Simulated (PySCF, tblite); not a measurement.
# C8H13As: geometry, infrared bands and NMR shifts

Aim: predict the infrared bands and NMR shifts of C8H13As (`C=CC[As](C)CC#CC`).

Programs: tblite 0.8.0 and PySCF 2.14.0, with density-fitted response routines of our own. Each step states its level of theory. These are calculated values for one molecule in the gas phase, unless marked as measured. Atoms are numbered from 0 throughout.

### 1 Starting geometry

22 atoms, charge 0, multiplicity 1; geometry from: force field or distance geometry start.

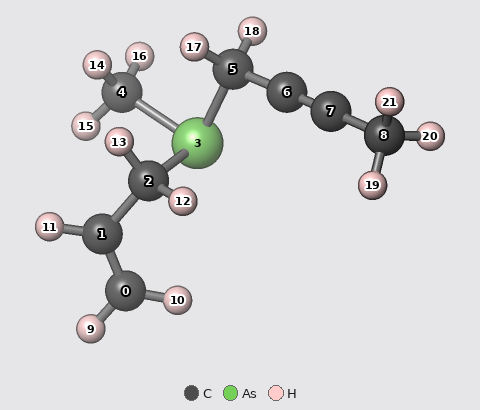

As it starts; carbon dark grey, arsenic green, hydrogen pink, atoms numbered.

### 2 Optimising the geometry with GFN2-xTB

What the job is given:

```
{"job": {"kind": "relax", "xc": "GFN2-xTB", "basis": "xTB"}, "charge": 0, "multiplicity": 1}
C     -2.810200    -1.723700    -0.944800
C     -2.649500    -0.588800    -0.259200
C     -1.268900    -0.119400     0.145800
As    -0.247700     0.434400    -1.469600
C     -1.228700     2.124000    -1.686000
C      1.204500     1.262700    -0.422800
C      2.072700     0.224200     0.133800
C      2.785700    -0.634700     0.602300
C      3.641100    -1.688300     1.158000
H     -3.823900    -2.049700    -1.200800
H     -1.972600    -2.324000    -1.256200
H     -3.517400    -0.023000     0.060800
H     -0.739900    -0.925200     0.682700
H     -1.372500     0.744700     0.833200
H     -1.315000     2.675900    -0.726700
H     -2.247200     1.912900    -2.069200
H     -0.685700     2.766400    -2.419400
H      0.796900     1.874400     0.405400
H      1.809300     1.914600    -1.085300
H      3.020200    -2.558200     1.445700
H      4.382500    -1.986800     0.403600
H      4.156100    -1.293000     2.056900
```

Launch:

```sh
$ OMP_NUM_THREADS=1 python probes_run.py task.json out
```

One launch serves the whole session: the jobs run in the order shown.

The log of the run:

```text
step      E/eV     max force
  0    -707.72556    1.159
  1    -707.79362    1.535
  2    -707.80495    2.324
  3    -707.84087    0.619
  4    -707.84628    0.415
  5    -707.84991    0.168
  6    -707.85372    0.127
  7    -707.85566    0.111
  8    -707.85769    0.082
  9    -707.85862    0.072
 10    -707.85943    0.078
 11    -707.86020    0.087
 12    -707.86104    0.085
 13    -707.86182    0.069
 14    -707.86259    0.065
 15    -707.86332    0.060
 16    -707.86400    0.068
 17    -707.86456    0.064
 18    -707.86498    0.050
 19    -707.86526    0.044
 20    -707.86548    0.044
 21    -707.86565    0.042
 22    -707.86581    0.036
 23    -707.86594    0.032
 24    -707.86603    0.031
 25    -707.86609    0.027
 26    -707.86615    0.022
 27    -707.86621    0.021
 28    -707.86627    0.022
 29    -707.86632    0.020
 30    -707.86638    0.019
 31    -707.86645    0.024
 32    -707.86656    0.033
 33    -707.86669    0.047
 34    -707.86685    0.049
 35    -707.86700    0.042
 36    -707.86718    0.031
 37    -707.86737    0.032
 38    -707.86758    0.044
 39    -707.86781    0.048
 40    -707.86805    0.042
 41    -707.86830    0.034
 42    -707.86853    0.037
 43    -707.86872    0.030
 44    -707.86888    0.029
 45    -707.86904    0.030
 46    -707.86924    0.040
 47    -707.86948    0.045
 48    -707.86978    0.040
 49    -707.87012    0.045
 50    -707.87050    0.055
 51    -707.87096    0.066
 52    -707.87146    0.061
 53    -707.87194    0.041
 54    -707.87231    0.036
 55    -707.87263    0.049
 56    -707.87303    0.058
 57    -707.87363    0.057
 58    -707.87434    0.066
 59    -707.87411    0.158
 60    -707.87533    0.052
 61    -707.87565    0.044
 62    -707.87653    0.046
 63    -707.87703    0.057
 64    -707.87786    0.068
 65    -707.87849    0.056
 66    -707.87909    0.054
 67    -707.87956    0.043
 68    -707.88008    0.052
 69    -707.88048    0.046
 70    -707.88076    0.050
 71    -707.88100    0.038
 72    -707.88124    0.031
 73    -707.88143    0.042
 74    -707.88162    0.034
 75    -707.88178    0.031
 76    -707.88197    0.033
 77    -707.88221    0.046
 78    -707.88252    0.064
 79    -707.88288    0.060
 80    -707.88326    0.042
 81    -707.88357    0.041
 82    -707.88377    0.029
 83    -707.88392    0.031
 84    -707.88406    0.023
 85    -707.88419    0.022
 86    -707.88428    0.035
 87    -707.88435    0.018
 88    -707.88441    0.021
 89    -707.88451    0.021
 90    -707.88462    0.027
 91    -707.88472    0.020
 92    -707.88478    0.022
 93    -707.88482    0.020
 94    -707.88487    0.017
 95    -707.88493    0.021
 96    -707.88499    0.018
 97    -707.88505    0.020
 98    -707.88511    0.020
 99    -707.88519    0.025
100    -707.88531    0.030
101    -707.88544    0.023
102    -707.88554    0.021
103    -707.88562    0.020
104    -707.88572    0.027
105    -707.88585    0.078
106    -707.88597    0.084
107    -707.88610    0.025
108    -707.88617    0.027
109    -707.88619    0.012
110    -707.88622    0.010
```

Step by step: (not every step is listed)

```
step  energy from step 0 (eV)  largest force (eV/Å)
   0                   0.0000                1.1588
   1                  -0.0681                1.5354
   2                  -0.0794                2.3240
   3                  -0.1153                0.6191
   4                  -0.1207                0.4150
   5                  -0.1244                0.1677
   6                  -0.1282                0.1274
   7                  -0.1301                0.1109
   8                  -0.1321                0.0822
  17                  -0.1390                0.0642
  26                  -0.1406                0.0224
  35                  -0.1414                0.0417
  44                  -0.1433                0.0293
  53                  -0.1464                0.0412
  62                  -0.1510                0.0456
  71                  -0.1554                0.0379
  80                  -0.1577                0.0424
  89                  -0.1590                0.0208
  98                  -0.1596                0.0205
 105                  -0.1603                0.0778
 106                  -0.1604                0.0842
 107                  -0.1605                0.0246
 108                  -0.1606                0.0267
 109                  -0.1606                0.0122
 110                  -0.1607                0.0103
```

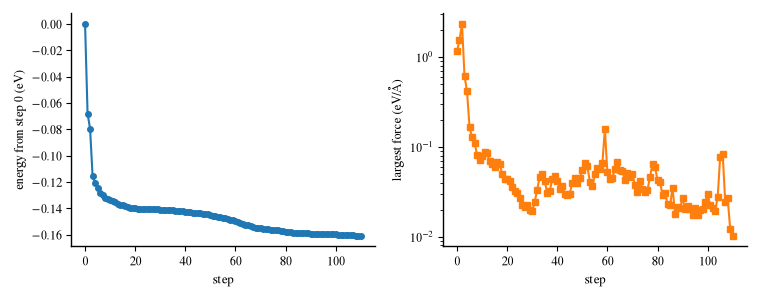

Energy and force, step by step.

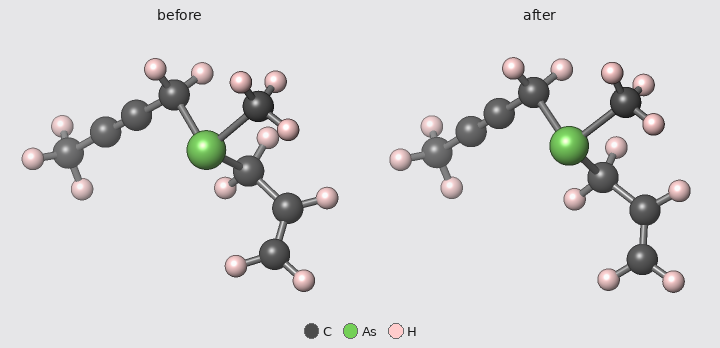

Before and after, at one scale.

Close pairs (by a distance rule), those that changed most:

| bond | before (Å) | after (Å) | change (Å) |
| --- | --- | --- | --- |
| As3–C5 | 1.972 | 2.006 | +0.033 |
| C1–C2 | 1.513 | 1.484 | -0.030 |
| C4–H16 | 1.116 | 1.090 | -0.026 |
| C5–C6 | 1.464 | 1.443 | -0.021 |
| C4–H14 | 1.110 | 1.090 | -0.020 |
| C4–H15 | 1.108 | 1.089 | -0.020 |
| C8–H21 | 1.109 | 1.090 | -0.019 |
| C0–H9 | 1.095 | 1.077 | -0.018 |

The final coordinates are the input of the step that follows.

### 3 Vibrational analysis with GFN2-xTB

What the job is given:

```
{"job": {"kind": "ir", "xc": "GFN2-xTB", "basis": "xTB"}, "charge": 0, "multiplicity": 1}
C     -2.941922    -1.845455    -0.759177
C     -2.529103    -0.646252    -0.385228
C     -1.124997    -0.306164    -0.047061
As    -0.218198     0.586000    -1.592703
C     -1.283203     2.252524    -1.574112
C      1.304288     1.331641    -0.520619
C      2.095597     0.290243     0.088483
C      2.732940    -0.585016     0.605481
C      3.518832    -1.627094     1.233663
H     -3.968032    -2.040830    -1.021567
H     -2.263404    -2.681949    -0.813466
H     -3.236607     0.174162    -0.339020
H     -0.554586    -1.206590     0.190596
H     -1.082271     0.372771     0.808796
H     -1.438893     2.609353    -0.556270
H     -2.252885     2.083093    -2.039626
H     -0.770563     3.028178    -2.142925
H      0.901029     1.992554     0.254301
H      1.934695     1.928458    -1.188797
H      2.878207    -2.463713     1.512920
H      4.283466    -1.985090     0.544459
H      4.005198    -1.241437     2.130040
```

The log of the run:

```text
mode    cm-1     km/mol
  1     -31.5      0.00
  2      26.7      0.08
  3      34.4      0.25
  4      59.4      0.24
  5      73.2      0.67
  6     138.4      0.81
  7     159.1      0.25
  8     179.4      0.16
  9     204.1      3.00
 10     229.9      2.11
 11     231.9      1.50
 12     250.0      3.81
 13     296.1      0.02
 14     338.0      6.30
 15     410.3      6.63
 16     507.2     31.34
 17     567.5     55.16
 18     573.2     26.62
 19     684.3      6.58
 20     742.4     19.57
 21     765.2      5.42
 22     782.9     15.36
 23     812.8     21.56
 24     832.6     53.27
 25     879.0     10.60
 26     952.1      5.46
 27    1010.2      9.90
 28    1023.0     10.42
 29    1028.2      8.94
 30    1042.3     23.95
 31    1103.1      0.95
 32    1152.6      2.99
 33    1157.7     22.19
 34    1183.1      3.19
 35    1218.1     55.14
 36    1294.1      3.30
 37    1307.8      0.95
 38    1392.8      1.46
 39    1407.6      5.34
 40    1414.5      0.94
 41    1443.7      0.69
 42    1456.5      1.19
 43    1461.5      4.26
 44    1461.9      4.10
 45    1469.4      3.76
 46    1703.6     36.94
 47    2404.6      0.48
 48    2892.1     36.24
 49    2908.6     46.14
 50    2923.6     39.29
 51    2955.7     29.81
 52    2973.4     28.27
 53    2983.7     38.57
 54    2994.5     31.80
 55    2997.7     20.22
 56    2997.8     36.39
 57    3006.5     38.47
 58    3026.9     48.99
 59    3089.9     23.88
 60    3119.3     58.52
```

Which atoms move in the most intense modes:

```csv
cm⁻¹,km/mol,atoms
568,55.2,"C4 67 %, As3 16 %"
833,53.3,"H14 23 %, H16 18 %, C2 13 %, H13 12 %"
1218,55.1,"C5 26 %, C6 25 %, C7 24 %, C8 12 %"
2909,46.1,"H18 73 %, H17 22 %"
2924,39.3,H13 91 %
2984,38.6,H16 87 %
3027,49.0,H11 91 %
3119,58.5,"H9 68 %, H10 22 %"
```

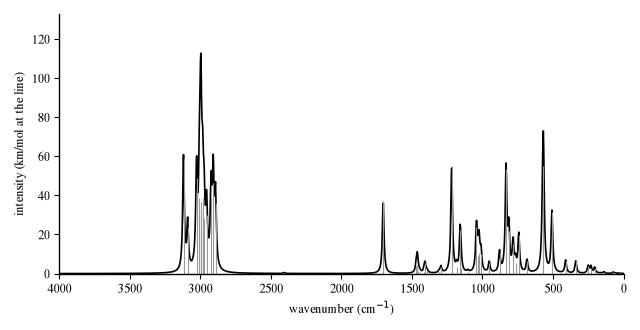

The infrared spectrum from these modes, unscaled. Lines are broadened to a width of 14 cm⁻¹ (Lorentzian).

### 4 Nuclear shieldings: PBE0/pcSseg-1

Settings changed since step 3:

```diff
@@ -1,2 +1,2 @@
-{"job": {"kind": "ir", "xc": "GFN2-xTB", "basis": "xTB"}, "charge": 0, "multiplicity": 1}
+{"job": {"kind": "nmr", "xc": "PBE0", "basis": "pcSseg-1"}, "charge": 0, "multiplicity": 1}
 C     -2.941922    -1.845455    -0.759177
```

Level: GIAO PBE0/pcSseg-1 NMR shielding, non-relativistic, gas phase.

The log of the run:

```text
coarse grid: 80912 points
cycle   1  E = -2547.4477959931  dE =  5.878e-02  |g| = 8.487e-01  |ddm| = 4.767e+00
cycle   2  E = -2547.4397659215  dE =  8.030e-03  |g| = 7.550e-01  |ddm| = 1.310e+00
cycle   3  E = -2547.5306366618  dE = -9.087e-02  |g| = 1.195e-01  |ddm| = 7.766e-01
cycle   4  E = -2547.5334948491  dE = -2.858e-03  |g| = 3.478e-02  |ddm| = 1.922e-01
cycle   5  E = -2547.5338024575  dE = -3.076e-04  |g| = 1.175e-02  |ddm| = 5.176e-02
cycle   6  E = -2547.5338305908  dE = -2.813e-05  |g| = 5.244e-03  |ddm| = 1.258e-02
cycle   7  E = -2547.5338371618  dE = -6.571e-06  |g| = 1.005e-03  |ddm| = 4.965e-03
final grid: 172576 points
cycle   8  E = -2547.5338273867  dE =  1.716e-07  |g| = 1.633e-03  |ddm| = 5.258e-03
cycle   9  E = -2547.5338254295  dE =  1.957e-06  |g| = 3.239e-03  |ddm| = 4.258e-03
cycle  10  E = -2547.5338280566  dE = -2.627e-06  |g| = 3.572e-04  |ddm| = 2.700e-03
cycle  11  E = -2547.5338280895  dE = -3.293e-08  |g| = 7.169e-05  |ddm| = 3.824e-04
cycle  12  E = -2547.5338280905  dE = -9.718e-10  |g| = 1.703e-05  |ddm| = 6.665e-05
converged SCF energy = -2547.5338280905

GIAO shielding tensors (ppm)
atom      isotropic    diamagn.    paramagn.     s11        s22        s33       span
  0 C       64.409     253.241    -188.832    -48.095     84.251    157.072    205.166
  1 C       44.387     256.526    -212.139    -81.374     51.242    163.292    244.666
  2 C      145.577     250.510    -104.933    124.355    152.578    159.798     35.443
  3 As    1380.859    2876.207   -1495.348   1293.368   1388.480   1460.729    167.361
  4 C      173.393     250.359     -76.966    158.854    170.060    191.265     32.412
  5 C      163.286     256.675     -93.389    148.068    162.031    179.758     31.690
  6 C      104.628     259.685    -155.057     14.368     22.811    276.706    262.338
  7 C      102.881     269.546    -166.665     20.631     23.335    264.677    244.045
  8 C      181.934     253.555     -71.621    174.230    174.811    196.761     22.531
  9 H       26.378      27.669      -1.291     23.210     25.208     30.716      7.506
 10 H       26.223      32.410      -6.186     22.527     25.077     31.065      8.538
 11 H       25.537      31.503      -5.966     22.608     23.876     30.125      7.517
 12 H       28.792      35.289      -6.497     23.568     29.118     33.692     10.124
 13 H       29.608      34.657      -5.050     25.505     29.352     33.965      8.460
 14 H       30.977      32.334      -1.357     26.500     28.710     37.719     11.219
 15 H       30.543      30.309       0.234     25.247     27.752     38.630     13.383
 16 H       30.736      29.865       0.871     25.669     27.658     38.883     13.215
 17 H       29.605      33.496      -3.891     23.984     30.228     34.604     10.620
 18 H       29.284      30.153      -0.869     23.091     28.614     36.145     13.054
 19 H       29.733      33.080      -3.347     24.073     28.907     36.219     12.146
 20 H       29.730      26.757       2.973     24.450     27.847     36.893     12.444
 21 H       29.716      27.178       2.537     24.346     27.754     37.047     12.701
```

Wall time 93 s (1 thread of Arm Neoverse N1, shared host); peak memory 1.1 GiB.

Shifts follow as δ = σ(reference) − σ, with reference shieldings (ppm) from runs at the same level and on the same kind of geometry: 1H TMS 31.72, 13C TMS 186.9, 75As AsH3 1989. The references are single molecules in the gas phase. Shifts against hydride references such as AlH4− lie on their own scale. Atoms listed in one row are averaged.

```
        atoms                                     environment  σ (ppm)  δ (ppm)
           C1                                       alkene CH     44.4    142.5
           C0                            terminal =CH2 carbon     64.4    122.5
           C7                                   alkyne carbon    102.9     84.0
           C6                                   alkyne carbon    104.6     82.3
           C2                    allylic sp3 CH2 bonded to As    145.6     41.3
           C5                propargylic sp3 CH2 bonded to As    163.3     23.6
           C4                      methyl carbon bonded to As    173.4     13.5
           C8                       propargylic methyl carbon    181.9      5.0
          H11                        hydrogen on an alkene CH    25.54     6.18
          H10              hydrogen on a terminal =CH2 carbon    26.22     5.49
           H9              hydrogen on a terminal =CH2 carbon    26.38     5.34
     H12, H13     hydrogen on an allylic sp3 CH2 bonded to As    29.20     2.52
     H17, H18  hydrogen on a propargylic sp3 CH2 bonded to As    29.44     2.27
H19, H20, H21         hydrogen on a propargylic methyl carbon    29.73     1.99
H14, H15, H16        hydrogen on a methyl carbon bonded to As    30.75     0.96
          As3                           arsenic bonded to 3 C     1381      608
```

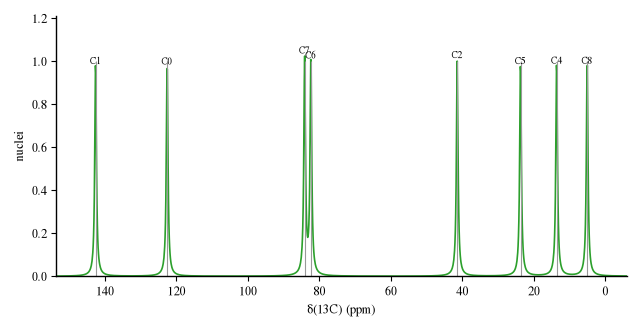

13C lines at the computed shifts, without couplings. Lines are broadened to a width of 0.55 ppm (Lorentzian).

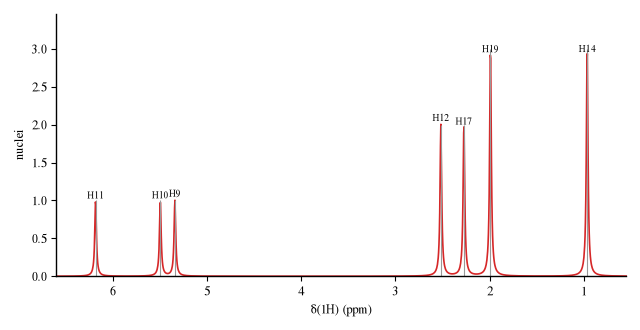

1H lines at the computed shifts, without couplings. Lines are broadened to a width of 0.02 ppm (Lorentzian).

The run also stored atomic charges by several schemes (e):

```csv
atoms,Mulliken,IAO,Hirshfeld,ESP fit
C0,-0.14,-0.33,-0.11,-0.50
C1,-0.23,-0.13,-0.05,-0.13
C2,-0.31,-0.44,-0.12,-0.10
As3,0.16,0.53,0.23,-0.01
C4,-0.43,-0.62,-0.18,-0.48
C5,-0.35,-0.45,-0.11,-0.01
C6,-0.01,-0.08,-0.07,-0.46
C7,-0.30,-0.07,-0.06,0.24
C8,-0.19,-0.43,-0.10,-0.58
```

ESP fit charges:

C0 -0.50; C1 -0.13; C2 -0.10; As3 -0.01; C4 -0.48; C5 -0.01; C6 -0.46; C7 0.24; C8 -0.58; H9 0.20; H10 0.21; H11 0.16; H12 0.12; H13 0.09; H14 0.12; H15 0.18; H16 0.14; H17 0.11; H18 0.14; H19 0.19; H20 0.19; H21 0.18

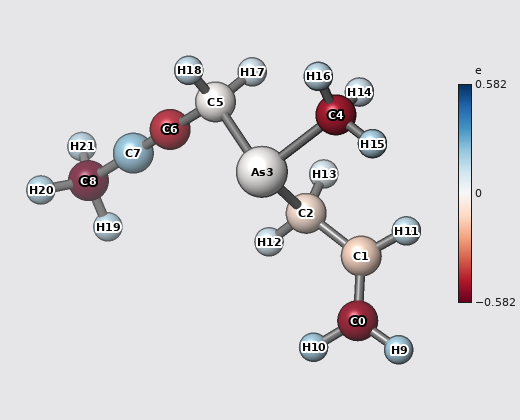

ESP fit charges, as colours on the atoms.

Mayer bond orders: C0–C1 1.96, C1–C2 1.04, C2–As3 0.96, As3–C4 1.02, As3–C5 0.96, C5–C6 1.13, C6–C7 2.54, C7–C8 1.23.

### 5 Summary of results

| quantity | value |
| --- | --- |
| strongest single infrared mode (GFN2-xTB) | 3119 cm⁻¹, 59 km/mol |
| zero-point energy (GFN2-xTB) | 111.1 kcal/mol |
| 13C shifts against TMS (PBE0/pcSseg-1) | 142.5, 122.5, 84.0, 82.3, 41.3, 23.6, 13.5, 5.0 ppm |
| 1H shifts against TMS (PBE0/pcSseg-1, means over atoms taken as alike) | 6.18, 5.49, 5.34, 2.52, 2.27, 1.99, 0.96 ppm |
| 75As shifts against AsH3 (PBE0/pcSseg-1) | 608 ppm |

What this shows: Relaxing lowered the energy by 0.161 eV in 110 steps; the close pair that moved most is As3–C5, from 1.972 to 2.006 Å. The lowest mode is imaginary (32i cm⁻¹), so the xTB geometry is not a minimum. The strongest single mode, at 3119 cm⁻¹, moves mainly H9. Unscaled tight-binding wavenumbers are off by several per cent, some by more. Its intensities can rank the bands wrongly. C1 (alkene CH) lies farthest downfield among carbon, at 142.5 ppm; the olefinic region. The most deshielded hydrogen is H11 (hydrogen on an alkene CH), at 6.18 ppm: olefinic region. At PBE0/pcSseg-1: The largest span, 262 ppm, is at C6, where the paramagnetic term is -155 ppm. Spin-orbit coupling is left out, which matters for shieldings and couplings at and beside the heavy atoms.
